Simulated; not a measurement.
BH₃OF₂: several calculations on one system

### Relaxation

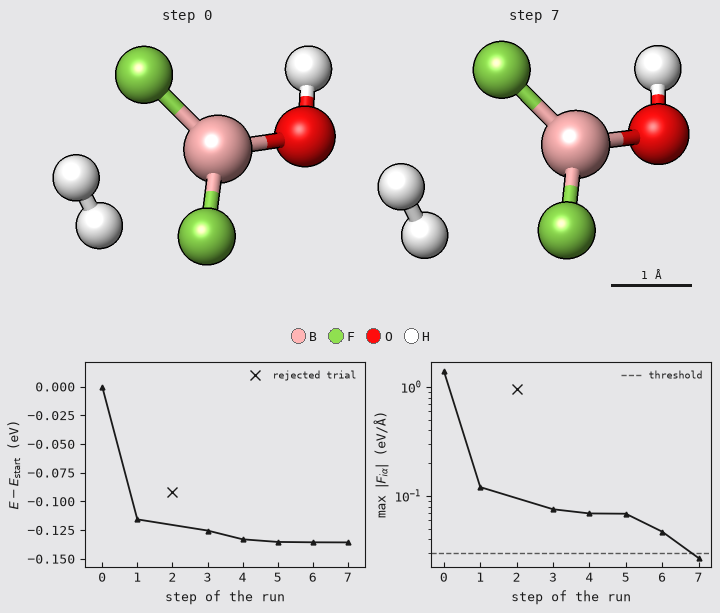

First and last geometry of a relaxation of BH₃OF₂, with the history of the run. Style: ball-and-stick. Shown from a free direction.

The run was meant to prepare an end point of a later path (reaction) calculation, from a guessed geometry; whether the relaxed structure still is that end point isn't judged here.

Computed with an electronic-structure code, RKS B3LYP-D4/def2-SVP. Set-up: no spin polarisation; force threshold 0.03 eV/Å; at most 50 steps.

**What do the curves and the structures tell?**

It converged. The energy falls by 0.136 eV in 6 accepted moves (7 points after the start). The largest force component goes from 1.4 to 0.027 eV/Å. The line search rejected the trial step at point 2 of the run, counted from 0. The atom that moves furthest after the best rigid fit is an H atom (0.44 Å). Largest moves by element: H 0.44 Å, F 0.25 Å, B 0.21 Å, O 0.11 Å. Some distances before and after: H–H 0.716 → 0.761 Å, B–F 1.328 → 1.332 Å.

```
step  E − E(0), eV  largest force component, eV/Å      note
   0        0.0000                         1.3978          
   1       -0.1156                         0.1206          
   2       -0.0914                         0.9533  rejected
   3       -0.1253                         0.0755          
   4       -0.1330                         0.0691          
   5       -0.1353                         0.0687          
   6       -0.1356                         0.0471          
   7       -0.1357                         0.0270
```

### Relaxation

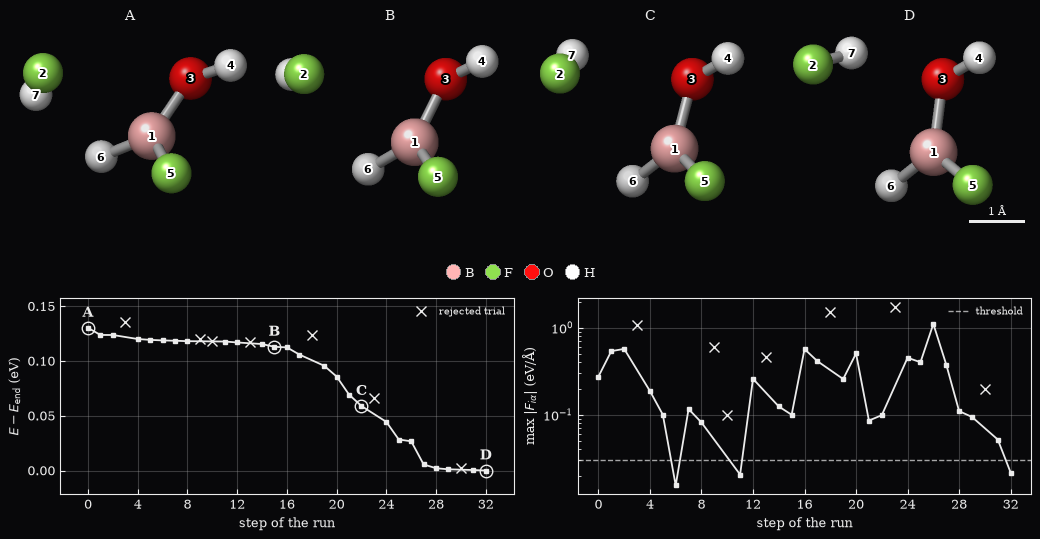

Frames of a relaxation of BH3OF2, marked on the history of the run. The picture is a ball-and-stick view, seen face on.

The run was meant to prepare an end point of a later path (reaction) calculation, from a guessed geometry; whether the relaxed structure still is that end point isn't judged here.

All numbers below come from RKS B3LYP-D4/def2-SVP. Set-up: no spin polarisation; force threshold 0.03 eV/Å; at most 50 steps.

> What happens along the run?

After 25 accepted moves (32 points after the start) the energy has fallen by 0.130 eV. The largest force component goes from 0.27 to 0.022 eV/Å. The line search rejected the trial steps at points 3, 9, 10, 13, 18, 23, 30 of the run, counted from 0. The forces were under the threshold at step 6 (counted from 0), but the run went on from there. H7 moves most after the best rigid fit: 1.01 Å. Largest moves by element: H 1.01 Å, O 0.54 Å, F 0.48 Å, B 0.30 Å. Near-neighbour distances that change, for instance: B1–O3 1.345 → 1.362 Å, F2–H7 0.928 → 0.935 Å, B1–F5 1.331 → 1.327 Å. Among the angles between lasting bonds that change: O3–B1–F5 121.5° → 119.3°. From step 0 to 15: H7 moves most (0.38 Å), energy −0.017 eV. From step 15 to 22: H7 moves most (0.50 Å), energy −0.054 eV. From step 22 to 32: H7 moves most (0.35 Å), energy −0.059 eV.

### Path

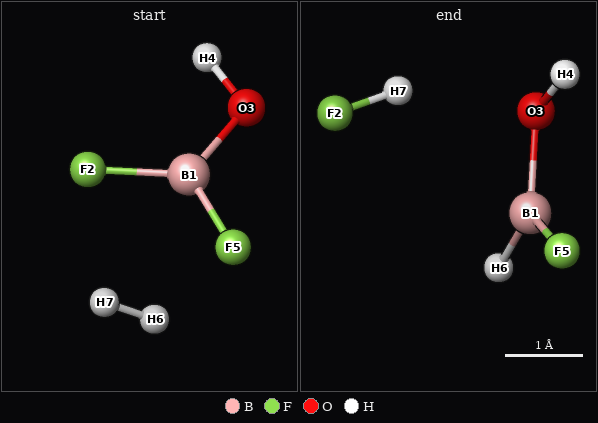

The two relaxed end points of a path for BH₃OF₂, made up at the start of BHOF2 and H2. A ball-and-stick model, seen from a free direction.

These are results of RKS B3LYP-D4/def2-SVP, not measurements.

Settings: 5 movable images; climbing image; force threshold 0.05 eV/Å; iteration limit 60.

Start:
```xyz
7

B    -0.1126   -0.4934   -0.1245
F    -0.0040   -0.7695    1.1741
O     0.9536   -0.4964   -0.9446
H     1.7810   -0.7078   -0.4938
F    -1.3107   -0.2207   -0.6092
H     0.2220    2.3720    0.8201
H     0.1890    1.8894    1.4072
```

End:
```xyz
7

B    -0.2018    0.5979   -0.4891
F     0.3339   -0.0052    2.2824
O     1.0579    0.1277   -0.2719
H     1.1846   -0.7760   -0.6017
F    -1.0928   -0.1847   -1.0842
H    -0.4789    1.7169   -0.1639
H     0.9154    0.0971    1.5576
```

Predict the minimum-energy path and its barrier.

Answer. Forward barrier 2.23 eV, backward barrier 1.03 eV, with image 3 at the top; the reaction energy is +1.20 eV. Breaking: B1–F2 (1.33 → 1.65 at the top → 2.89 Å), H6–H7 (0.76 → 1.05 at the top → 2.74 Å). Forming: B1–H6 (3.04 → 1.36 at the top → 1.20 Å), F2–H7 (2.68 → 1.16 at the top → 0.93 Å). The band is converged. At the top, the vibrational analysis gives one imaginary mode (1204i cm⁻¹), as a transition state must have.

Energies of the converged images:

```tsv
image	path (Å)	E (eV)
0	0.00	0.000
1	0.91	0.338
2	1.83	0.332
3	2.74	2.230
4	3.63	1.337
5	4.51	1.292
6	5.39	1.197
```

The geometry at the top of the path:

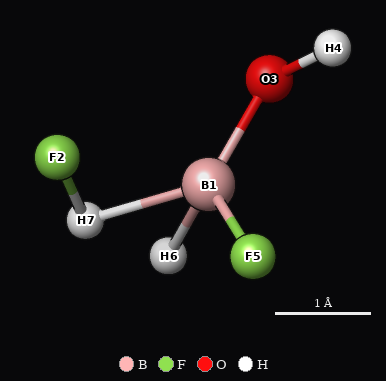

Limits of the set-up: the start holds two separate molecules, 2.7 Å apart at their closest, whose relative position is a soft coordinate.

Wall times: B3LYP-D4/def2-SVP relaxation (2 runs, 7 atoms), 23 to 89 s each; B3LYP-D4/def2-SVP vibrational analysis, 90 s; B3LYP-D4/def2-SVP path search (7 atoms), 3.6 min. They ran on one thread of Intel Xeon Platinum 8175M (Skylake/Cascade Lake). Launch command: `dft run input.yaml --threads 1 --pin off --max-ram 2048MiB --backend cpu --events-out ev --progress --plain --runs-dir out`. Each time covers all that its run computed. The hosts were shared, and the program was a development build.
